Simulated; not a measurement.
# Bands of Ga₂S₂ monolayer along high-symmetry lines in an electric field

Ga₂S₂ monolayer; a = 3.591 Å in the plane. Calculated with the PBE functional (a plane-wave cutoff of 420 eV and 18 × 18 × 1 k-points). The field stands at right angles to the layer. Each panel has its zero at its own valence-band top.

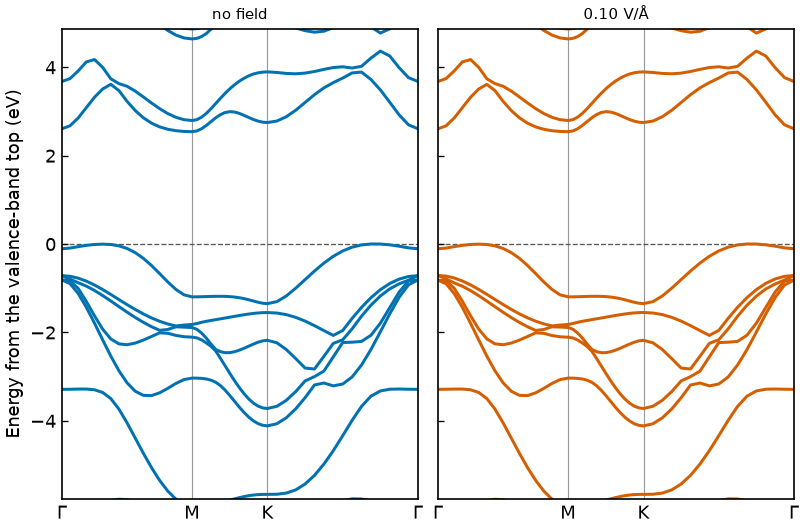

```
   field  gap on the path (eV)  smallest vertical gap (eV)                                     valence top  conduction bottom
no field                  2.54                        2.72  between Γ and K (about 31 % of the way from Γ)                  M
0.10 V/Å                  2.54                        2.71  between Γ and K (about 31 % of the way from Γ)                  M
```

The gap on this path changes by less than 0.01 eV. PBE as a rule gives too small a gap, so the measured one is probably larger.

Wall times of the underlying runs (PBE-D3(BJ), GaS, 4 atoms, k-mesh 18×18×1, cutoff 420 eV), all on 2 threads of Arm Neoverse V1, shared host:

| run | wall time |
| --- | --- |
| SCF, bands and DOS | 24 s |
| SCF and bands | 23 s |
